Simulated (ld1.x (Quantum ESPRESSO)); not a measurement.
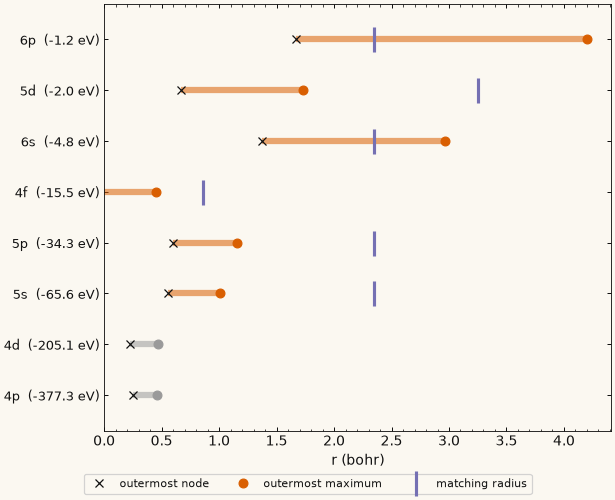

Figure 1. Outer shells of the all-electron reference atom: each bar runs from the outermost node (or the nucleus) to the outermost maximum of u(r); the tick is the radius chosen for the pseudo-wave. Shells without a tick have no pseudo-wave of their own. Levels, nodes and maxima are from ld1.x, scalar-relativistic.

- Radii against the shells: 5s: 2.35 bohr, outside the maximum; 5p: 2.35 bohr, outside the maximum; 4f: 0.86 bohr, outside the maximum; 6s: 2.35 bohr, between node and maximum; 5d: 3.25 bohr, outside the maximum; 6p: 2.35 bohr, between node and maximum. The s, p and d channels couldn't be tested for ghost states or cutoffs, since the overlap operator isn't positive definite there.

**Run report: Hf, pseudopotential generation**

System: hafnium (Hf, Z = 72), core [Kr] 4d10, reference valence 4f14 5s2 5p6 5d3 6s1 6p0, valence charge 26.
Method: PAW potential, PBEsol, scalar-relativistic, made with ld1.x (Quantum ESPRESSO) 7.5.

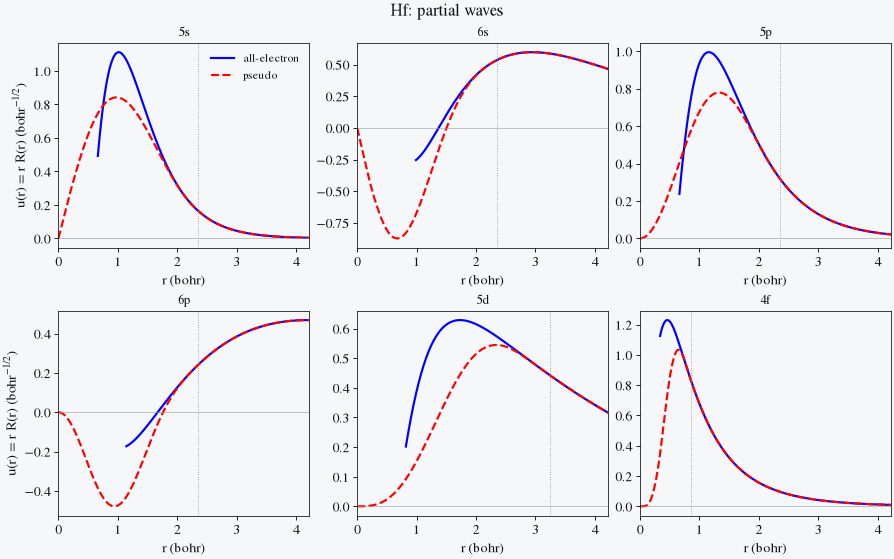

Figure 2. Pseudo-waves (dashed) against the all-electron radial functions (solid). Dotted lines mark the matching radii. The innermost oscillations of some all-electron curves aren't drawn. Pseudo-waves: 5s has no node; 6s has a node at about 1.5 bohr; 5p has no node; 6p has a node at about 1.8 bohr; 5d has no node; 4f has no node. A node in 6s and 6p is allowed, since a lower shell of the same l is also in the valence.

Input and output of the run follow.

**Input file**
```
 &input
   title='Hf', zed=72., rel=1, dft='PBESOL', iswitch=3,
   config='[Xe] 4f14 5d3 6s1 6p0',
   nld=4, rlderiv=3.55, eminld=-7.0, emaxld=5.0, deld=0.02
 /
 &inputp
   pseudotype=3, lpaw=.true., tm=.true., lloc=-1, rcloc=1.70,
   nlcc=.true., new_core_ps=.true., rcore=0.70,
   which_augfun='BESSEL', rmatch_augfun=0.75,
   file_pseudopw='Hf.UPF', file_wfcaegen='ae.wfc', file_wfcncgen='nc.wfc', file_beta='beta', file_chi='chi', file_wfcusgen='us.wfc'
 /
8
5S  1  0   2.00   0.00  1.70  2.35  0.0
6S  2  0   1.00   0.00  1.70  2.35  0.0
5P  2  1   6.00   0.00  2.00  2.35  0.0
6P  3  1   0.00   0.00  2.00  2.35  0.0
5D  3  2   3.00   0.00  2.90  3.25  0.0
5D  3  2   0.00   0.95  2.90  3.25  0.0
4F  4  3  14.00   0.00  0.70  0.86  0.0
4F  4  3   0.00  -0.70  0.70  0.86  0.0
 &test
   configts(1)='4f14 5s2 5p6 5d3 6s1 6p0'
 /
```

**Input of the test run**
```
 &input
   title='Hf', zed=72., rel=1, dft='PBESOL', iswitch=2,
   config='[Xe] 4f14 5d3 6s1 6p0'
 /
 &test
   file_pseudo='Hf.UPF', nconf=8,
   configts(1)='4f14 5s2 5p6 5d3 6s1 6p0',
   configts(2)='4f14 5s2 5p6 5d2 6s2 6p0',
   configts(3)='4f14 5s2 5p6 5d2 6s1 6p0',
   configts(4)='4f14 5s2 5p6 5d2 6s0 6p0',
   configts(5)='4f14 5s2 5p6 5d1 6s2 6p1',
   configts(6)='4f13 5s2 5p6 5d2 6s2 6p0',
   configts(7)='4f14 5s2 5p6 5d2 6s1.5 6p0',
   configts(8)='4f14 5s2 5p6 5d2 6s0 6p1'
 /
```

Launched with:
```bash
ld1.x < Hf.in > Hf.out
```

**Log**
```
     Program LD1 v.7.5
     --------------------------- All-electron run ----------------------------

     Hf
     scalar relativistic calculation

     atomic number is 72.00
     dft =PBESOL   lsd =0 sic =0 latt =0  beta=0.20 tr2=1.0E-14
     Exchange-correlation= PBESOL
                           (   1   4  10   8   0   0   0)
     mesh =1271 r(mesh) =  99.31870 a.u. xmin = -7.00 dx = 0.01250
     1 Ry =  13.60569312 eV, c = 137.03599908

     n l     nl                  e(Ry)          e(Ha)          e(eV)
     1 0     1S 1( 2.00)     -4796.6986     -2398.3493    -65262.4096
     2 0     2S 1( 2.00)      -820.2613      -410.1307    -11160.2237
     2 1     2P 1( 6.00)      -720.2745      -360.1372     -9799.8334
     3 0     3S 1( 2.00)      -186.8052       -93.4026     -2541.6140
     3 1     3P 1( 6.00)      -156.9406       -78.4703     -2135.2854
     4 0     4S 1( 2.00)       -37.5315       -18.7658      -510.6425
     4 1     4P 1( 6.00)       -27.7335       -13.8668      -377.3338
     3 2     3D 1(10.00)      -121.5907       -60.7953     -1654.3255
     5 0     5S 1( 2.00)        -4.8245        -2.4123       -65.6413
     5 1     5P 1( 6.00)        -2.5209        -1.2604       -34.2986
     4 2     4D 1(10.00)       -15.0772        -7.5386      -205.1363
     4 3     4F 1(14.00)        -1.1378        -0.5689       -15.4801
     5 2     5D 1( 3.00)        -0.1470        -0.0735        -1.9997
     6 0     6S 1( 1.00)        -0.3495        -0.1748        -4.7554
     6 1     6P 1( 0.00)        -0.0918        -0.0459        -1.2491

     final scf error:  6.9E-16 reached in  24 iterations

     Etot =  -30147.136839 Ry,  -15073.568420 Ha, -410172.692372 eV

     Ekin =   33033.666024 Ry,   16516.833012 Ha,  449445.922645 eV
     Encl =  -74393.431585 Ry,  -37196.715793 Ha,-1012174.200516 eV
     Eh   =   11818.782684 Ry,    5909.391342 Ha,  160802.730285 eV
     Exc  =    -606.153962 Ry,    -303.076981 Ha,   -8247.144786 eV

     normalization and overlap integrals

     s(1S/1S) =  1.000000  <r> =   0.0190  <r2> =    0.0005  r(max) =   0.0120
     s(2S/2S) =  1.000000  <r> =   0.0804  <r2> =    0.0076  r(max) =   0.0679
     s(2P/2P) =  1.000000  <r> =   0.0717  <r2> =    0.0063  r(max) =   0.0556
     s(3S/3S) =  1.000000  <r> =   0.2087  <r2> =    0.0498  r(max) =   0.1917
     s(3P/3P) =  1.000000  <r> =   0.2086  <r2> =    0.0504  r(max) =   0.1893
     s(4S/4S) =  1.000000  <r> =   0.4683  <r2> =    0.2477  r(max) =   0.4375
     s(4P/4P) =  1.000000  <r> =   0.4978  <r2> =    0.2820  r(max) =   0.4599
     s(3D/3D) =  1.000000  <r> =   0.1890  <r2> =    0.0419  r(max) =   0.1550
     s(5S/5S) =  1.000000  <r> =   1.1363  <r2> =    1.4542  r(max) =   1.0109
     s(5P/5P) =  1.000000  <r> =   1.3480  <r2> =    2.0704  r(max) =   1.1599
     s(4D/4D) =  1.000000  <r> =   0.5352  <r2> =    0.3325  r(max) =   0.4716
     s(4F/4F) =  1.000000  <r> =   0.6783  <r2> =    0.5986  r(max) =   0.4542
     s(5D/5D) =  1.000000  <r> =   2.6901  <r2> =    9.2857  r(max) =   1.7304
     s(6S/6S) =  1.000000  <r> =   3.5292  <r2> =   14.2470  r(max) =   2.9619
     s(6P/6P) =  1.000000  <r> =   5.3431  <r2> =   33.5192  r(max) =   4.2031

     ------------------------ End of All-electron run ------------------------

     --------------------- Generating PAW atomic setup --------------------

      Generating local potential from pseudized AE potential:
      Matching radius rcloc =   1.7000

      Local pseudo, rcloc= 1.688 Estimated cut-off energy=     8.81 Ry

      Computing core charge for nlcc:

       r > 0.70 : true rho core
      Core charge pseudized with two Bessel functions
      Integrated core pseudo-charge :  26.26
      Wfc-us  5S rcutus= 2.336  Estimated cut-off energy=    10.72 Ry
      Wfc-us  6S rcutus= 2.336  Estimated cut-off energy=    21.82 Ry
      Wfc-us  5P rcutus= 2.336  Estimated cut-off energy=    15.87 Ry
      Wfc-us  6P rcutus= 2.336  Estimated cut-off energy=    29.68 Ry
      Wfc-us  5D rcutus= 3.233  Estimated cut-off energy=    11.04 Ry
      Wfc-us  5D rcutus= 3.233  Estimated cut-off energy=    20.64 Ry
      Wfc-us  4F rcutus= 0.859  Estimated cut-off energy=   213.64 Ry
      Wfc-us  4F rcutus= 0.859  Estimated cut-off energy=   216.41 Ry

     Required augmentation: BESSEL   radius:    0.750000
     Suggested rho cutoff for augmentation: 268.85 Ry

     Estimated PAW energy =-1142.928868 Ryd

     The PAW screened D coefficients
     0.99792     4.58678     0.00000     0.00000     0.00000     0.00000
     0.00000     0.00000
     4.58678     4.47063     0.00000     0.00000     0.00000     0.00000
     0.00000     0.00000
     0.00000     0.00000    -0.36898     0.91933     0.00000     0.00000
     0.00000     0.00000
     0.00000     0.00000     0.91933     0.48149     0.00000     0.00000
     0.00000     0.00000
     0.00000     0.00000     0.00000     0.00000    -0.12000     0.22800
     0.00000     0.00000
     0.00000     0.00000     0.00000     0.00000     0.22800    -0.26244
     0.00000     0.00000
     0.00000     0.00000     0.00000     0.00000     0.00000     0.00000
   -13.56474    -7.65555
     0.00000     0.00000     0.00000     0.00000     0.00000     0.00000
    -7.65555    -4.32384

     The PAW descreened D coefficients (US)
    12.12014    -7.94353     0.00000     0.00000     0.00000     0.00000
     0.00000     0.00000
    -7.94353    -9.58531     0.00000     0.00000     0.00000     0.00000
     0.00000     0.00000
     0.00000     0.00000    12.08978    -4.85782     0.00000     0.00000
     0.00000     0.00000
     0.00000     0.00000    -4.85782    -4.82311     0.00000     0.00000
     0.00000     0.00000
     0.00000     0.00000     0.00000     0.00000    12.90025    -4.23720
     0.00000     0.00000
     0.00000     0.00000     0.00000     0.00000    -4.23720   -23.99057
     0.00000     0.00000
     0.00000     0.00000     0.00000     0.00000     0.00000     0.00000
    -3.38369    -1.78025
     0.00000     0.00000     0.00000     0.00000     0.00000     0.00000
    -1.78025    -0.92425

     ------------------- End of pseudopotential generation -------------------

     --------------------------- All-electron run ----------------------------

     Hf
     scalar relativistic calculation

     atomic number is 72.00
     dft = SLA  PW   PSX  PSC   lsd =0 sic =0 latt =0  beta=0.20 tr2=1.0E-14
     Exchange-correlation=  SLA  PW   PSX  PSC
                           (   1   4  10   8   0   0   0)
     mesh =1271 r(mesh) =  99.31870 a.u. xmin = -7.00 dx = 0.01250
     1 Ry =  13.60569312 eV, c = 137.03599908

     n l     nl                  e(Ry)          e(Ha)          e(eV)
     1 0     1S 1( 2.00)     -4796.6986     -2398.3493    -65262.4096
     2 0     2S 1( 2.00)      -820.2613      -410.1307    -11160.2237
     2 1     2P 1( 6.00)      -720.2745      -360.1372     -9799.8334
     3 0     3S 1( 2.00)      -186.8052       -93.4026     -2541.6140
     3 1     3P 1( 6.00)      -156.9406       -78.4703     -2135.2854
     4 0     4S 1( 2.00)       -37.5315       -18.7658      -510.6425
     4 1     4P 1( 6.00)       -27.7335       -13.8668      -377.3338
     3 2     3D 1(10.00)      -121.5907       -60.7953     -1654.3255
     5 0     5S 1( 2.00)        -4.8245        -2.4123       -65.6413
     5 1     5P 1( 6.00)        -2.5209        -1.2604       -34.2986
     4 2     4D 1(10.00)       -15.0772        -7.5386      -205.1363
     4 3     4F 1(14.00)        -1.1378        -0.5689       -15.4801
     5 2     5D 1( 3.00)        -0.1470        -0.0735        -1.9997
     6 0     6S 1( 1.00)        -0.3495        -0.1748        -4.7554
     6 1     6P 1( 0.00)        -0.0918        -0.0459        -1.2491

     final scf error:  6.9E-16 reached in  24 iterations

     Etot =  -30147.136839 Ry,  -15073.568420 Ha, -410172.692372 eV

     Ekin =   33033.666024 Ry,   16516.833012 Ha,  449445.922645 eV
     Encl =  -74393.431585 Ry,  -37196.715793 Ha,-1012174.200516 eV
     Eh   =   11818.782684 Ry,    5909.391342 Ha,  160802.730285 eV
     Exc  =    -606.153962 Ry,    -303.076981 Ha,   -8247.144786 eV

     normalization and overlap integrals

     s(1S/1S) =  1.000000  <r> =   0.0190  <r2> =    0.0005  r(max) =   0.0120
     s(2S/2S) =  1.000000  <r> =   0.0804  <r2> =    0.0076  r(max) =   0.0679
     s(2P/2P) =  1.000000  <r> =   0.0717  <r2> =    0.0063  r(max) =   0.0556
     s(3S/3S) =  1.000000  <r> =   0.2087  <r2> =    0.0498  r(max) =   0.1917
     s(3P/3P) =  1.000000  <r> =   0.2086  <r2> =    0.0504  r(max) =   0.1893
     s(4S/4S) =  1.000000  <r> =   0.4683  <r2> =    0.2477  r(max) =   0.4375
     s(4P/4P) =  1.000000  <r> =   0.4978  <r2> =    0.2820  r(max) =   0.4599
     s(3D/3D) =  1.000000  <r> =   0.1890  <r2> =    0.0419  r(max) =   0.1550
     s(5S/5S) =  1.000000  <r> =   1.1363  <r2> =    1.4542  r(max) =   1.0109
     s(5P/5P) =  1.000000  <r> =   1.3480  <r2> =    2.0704  r(max) =   1.1599
     s(4D/4D) =  1.000000  <r> =   0.5352  <r2> =    0.3325  r(max) =   0.4716
     s(4F/4F) =  1.000000  <r> =   0.6783  <r2> =    0.5986  r(max) =   0.4542
     s(5D/5D) =  1.000000  <r> =   2.6901  <r2> =    9.2857  r(max) =   1.7304
     s(6S/6S) =  1.000000  <r> =   3.5292  <r2> =   14.2470  r(max) =   2.9619
     s(6P/6P) =  1.000000  <r> =   5.3431  <r2> =   33.5192  r(max) =   4.2031

     ------------------------ End of All-electron run ------------------------

     Computing logarithmic derivative in   3.55055
     Computing logarithmic derivative in   3.55055
     Computing the partial wave expansion
     R is outside the sphere for l=    0 j= 0.00
     R is outside the sphere for l=    0 j= 0.00
     R is outside the sphere for l=    1 j= 0.00
     R is outside the sphere for l=    1 j= 0.00
     R is outside the sphere for l=    2 j= 0.00
     R is outside the sphere for l=    2 j= 0.00
     R is outside the sphere for l=    3 j= 0.00
     R is outside the sphere for l=    3 j= 0.00

     ---------------------- Testing the pseudopotential ----------------------

     Hf
     scalar relativistic calculation

     atomic number is 72.00   valence charge is 26.00
     dft = SLA  PW   PSX  PSC   lsd =0 sic =0 latt =0  beta=0.20 tr2=1.0E-14
     mesh =1271 r(mesh) =  99.31870 xmin = -7.00 dx = 0.01250

     n l     nl             e AE (Ry)        e PS (Ry)    De AE-PS (Ry)
     4 3     4F   1(14.00)       -1.13777       -1.13764       -0.00013
     1 0     5S   1( 2.00)       -4.82454       -4.82445       -0.00010
     2 1     5P   1( 6.00)       -2.52090       -2.52081       -0.00008
     3 2     5D   1( 3.00)       -0.14697       -0.14695       -0.00003
     2 0     6S   1( 1.00)       -0.34951       -0.34952        0.00000
     3 1     6P   1( 0.00)       -0.09180       -0.09181        0.00000

     eps = 1.8E-15  iter = 20

     Etot =  -30147.136839 Ry,  -15073.568420 Ha, -410172.692372 eV
     Etotps = -1142.928991 Ry,    -571.464496 Ha,  -15550.341118 eV

     Ekin =    1079.614985 Ry,     539.807492 Ha,   14688.910174 eV
     Encl =   -2200.762403 Ry,   -1100.381202 Ha,  -29942.897892 eV
     Ehrt =     584.372685 Ry,     292.186343 Ha,    7950.795423 eV
     Ecxc =    -606.154258 Ry,    -303.077129 Ha,   -8247.148823 eV
     (Ecc =    -112.989389 Ry,     -56.494694 Ha,   -1537.298951 eV)

     ---------------------- End of pseudopotential test ----------------------
```

**Output of the test run (extracts)**
```
     ---------------------- Testing the pseudopotential ----------------------

     Hf
     scalar relativistic calculation

     atomic number is 72.00   valence charge is 26.00
     dft =SLA  PW   PSX  PSC   lsd =0 sic =0 latt =0  beta=0.20 tr2=1.0E-14
     mesh =1271 r(mesh) =  99.31870 xmin = -7.00 dx = 0.01250

     n l     nl             e AE (Ry)        e PS (Ry)    De AE-PS (Ry)
     4 3     4F   1(14.00)       -1.13777       -1.13764       -0.00013
     1 0     5S   1( 2.00)       -4.82454       -4.82445       -0.00010
     2 1     5P   1( 6.00)       -2.52090       -2.52081       -0.00008
     3 2     5D   1( 3.00)       -0.14697       -0.14695       -0.00003
     2 0     6S   1( 1.00)       -0.34951       -0.34952        0.00000
     3 1     6P   1( 0.00)       -0.09180       -0.09181        0.00000

     eps = 4.4E-15  iter = 20

     Etot =  -30147.136839 Ry,  -15073.568420 Ha, -410172.692374 eV
     Etotps = -1142.928994 Ry,    -571.464497 Ha,  -15550.341151 eV

     Ekin =    1079.615023 Ry,     539.807511 Ha,   14688.910693 eV
     Encl =   -2200.762458 Ry,   -1100.381229 Ha,  -29942.898635 eV
     Ehrt =     584.372701 Ry,     292.186351 Ha,    7950.795646 eV
     Ecxc =    -606.154261 Ry,    -303.077130 Ha,   -8247.148855 eV
     (Ecc =    -112.989389 Ry,     -56.494694 Ha,   -1537.298951 eV)

     ---------------------- End of pseudopotential test ----------------------
```

**Results in brief**

- outcome: generated, but the overlap operator is not positive, so unusable
- configuration tests: test run stopped at test 1 of 7 (negative rho)
- lowest eigenvalue of the overlap operator S in a Bessel basis (separate test): -5.7 (d channel); it is negative, so in a basis up to 400 Ry S is not positive definite
- range over which the phases arctan(r u′/u) at the test radius agree within 0.05 rad (a looser test near the poles than one of phase shifts): s: over the whole range computed; p: up to about 2.4 Ry; f: over the whole range computed; d: not judged
- hardware: 1 CPU thread, shared host
- wall time: 1.7 s

**Notes**

The scattering phases part by more than π/2 and stay apart in d from about 4.1 Ry: a level there is either far displaced or one that only the pseudo-atom has. The s, p and d channels couldn't be tested for ghost states or cutoffs, since the overlap operator isn't positive definite there.
